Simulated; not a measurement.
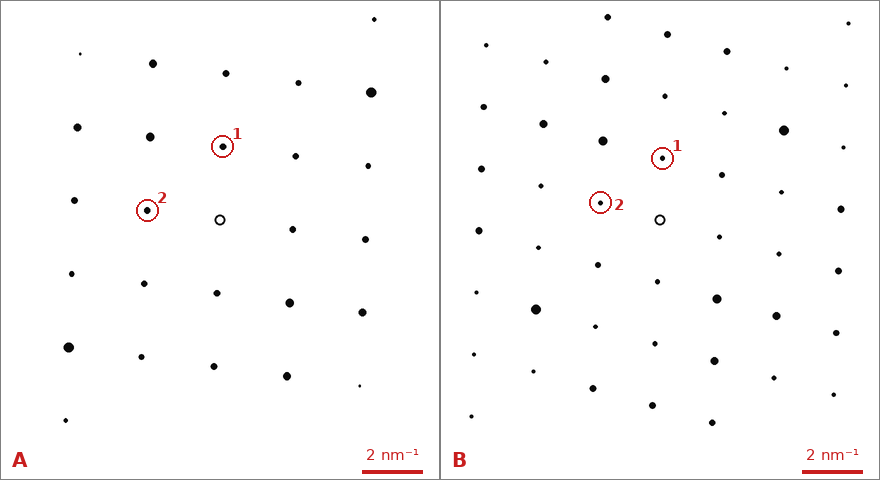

Kinematic electron diffraction patterns (200 kV, B = 0.5 Å², same scale) along [001] of the run's own cell, for the start and the end of one relaxation of Sn2Bi2S with the program, DFT, PAW plane waves, r2scan, spin-orbit. k mesh 5×5×5. The start is a generated model structure, and the relaxation ends in the nearest stationary point of its symmetry, not necessarily the ground state. Spot 1 is -1 0 0 and spot 2 is 0 -1 0 in both.

Start structure:

```
CELL_PARAMETERS angstrom
0.00000 4.24219 0.00000
4.24219 0.00000 0.00000
2.12110 2.12110 -6.65766
ATOMIC_POSITIONS crystal
S 0.00000 0.00000 0.00000
Bi 0.35300 0.35300 0.29400
Bi 0.64700 0.64700 0.70600
Sn 0.50000 0.00000 0.00000
Sn 0.00000 0.50000 0.00000
```

Question: Which pattern belongs to the start structure, and which to the relaxed one?

Answer: A is the start: its cell gives d(1) = 4.042 Å, d(2) = 4.042 Å and an angle of 84.7°. B is the relaxed structure, with d(1) = 4.787 Å (+18.4 %), d(2) = 4.787 Å (+18.4 %) and 76.3°.

Question: Name reflections whose intensity changes strongly on relaxation.

Answer: 0 2 0 goes from 22 to 5.9 % of the strongest spot; 0 1 0 goes from 21 to 6.2 % of the strongest spot.

Question: Summarise the relaxation behind the change.

Answer: The volume changed by +23.2 % to 29.53 Å³ an atom; with the mean shift removed, the atoms moved by up to 0.25 Å relative to the cell (Bi most); the space group stayed I4/mmm (No. 139); the free energy fell by 1900 meV an atom. Relaxed cell: a = 5.480 Å, b = 5.480 Å, c = 6.260 Å, α = 64.04°, β = 64.04°, γ = 90.00°.

Run time: the run behind this (5 atoms in its input) needed 17 min of wall time on 2 threads of Arm Neoverse V1, with a peak memory of 1.4 GiB. Command: `dft run input.yaml --threads 2 --pin off --max-ram 2560MiB --backend cpu --events-out ev --progress --plain --runs-dir out`. The host was shared, and the program was a development build.
